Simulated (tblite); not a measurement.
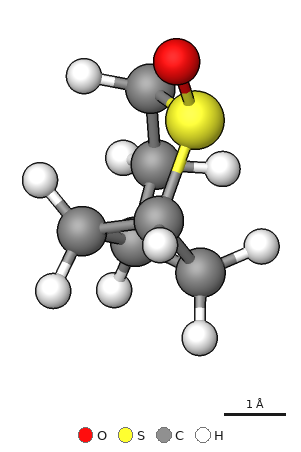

C₆H₉OS (multiplicity 2), before the relaxation. The picture is a ball-and-stick view, seen from a free direction.

Computed with GFN2-xTB geometry optimisation, gas phase in tblite.

```xyz
17

O     1.3212    1.9360    2.0944
S     0.8466    0.6442    1.4761
C     1.9109    0.0900    0.1161
C     1.0773   -0.9765   -0.5945
C    -0.3634   -0.6297   -0.7507
C    -1.1821   -0.7490    0.5192
C    -0.7890    0.7057    0.7775
C    -0.6553    0.8514   -0.7081
H     2.0462    0.9257   -0.6192
H     1.5300   -1.3098   -1.5313
H     1.1117   -1.8660    0.1046
H    -0.8363   -1.1765   -1.6111
H    -2.2635   -0.8918    0.3944
H    -0.6856   -1.4206    1.2680
H    -1.5387    1.3280    1.2871
H     0.1267    1.5135   -1.0716
H    -1.6635    1.0375   -1.1609
```

### Predict the outcome.

H9 moves most after the best rigid fit: 1.28 Å. Largest moves by element: H 1.28 Å, O 0.50 Å, C 0.25 Å, S 0.18 Å. Among the contacts that change: S2–C7 1.780 → 1.867 Å, S2–C3 1.814 → 1.745 Å, C3–C4 1.529 → 1.479 Å, C3–H9 1.121 → 1.076 Å. Bond angles that change, for instance: S2–C3–C4 104.0° → 121.7°, C4–C3–H9 106.3° → 120.2°, C3–S2–C7 104.8° → 95.3°. The energy falls by 34.1 kcal/mol in 56 geometry steps.

The structure at the end:

```xyz
17

O     1.2649    2.2012    1.6762
S     0.8334    0.8078    1.5419
C     1.6736    0.1037    0.1835
C     1.0352   -0.9112   -0.6828
C    -0.4693   -0.6675   -0.7830
C    -1.1324   -0.7710    0.6020
C    -0.8598    0.7215    0.7596
C    -0.7715    0.8424   -0.7576
H     2.7438    0.2164    0.1865
H     1.4943   -0.8573   -1.6767
H     1.2134   -1.9338   -0.3174
H    -0.9103   -1.2544   -1.5886
H    -2.1941   -1.0071    0.5486
H    -0.6525   -1.4282    1.3262
H    -1.5337    1.3570    1.3279
H    -0.0072    1.5097   -1.1514
H    -1.7345    1.0831   -1.2050
```

After the run, drawn alike:

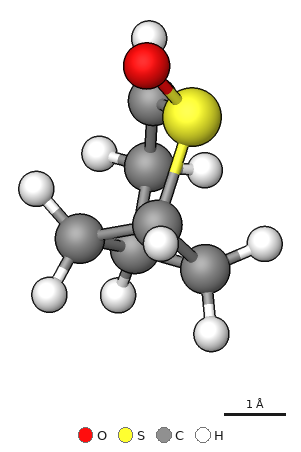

The GFN2-xTB geometry optimisation behind this (17 atoms in its input) took 0.33 s of wall time on one thread of Arm Neoverse V2, with a peak memory of 0.18 GiB. The host was shared with other jobs, which can slow a run.
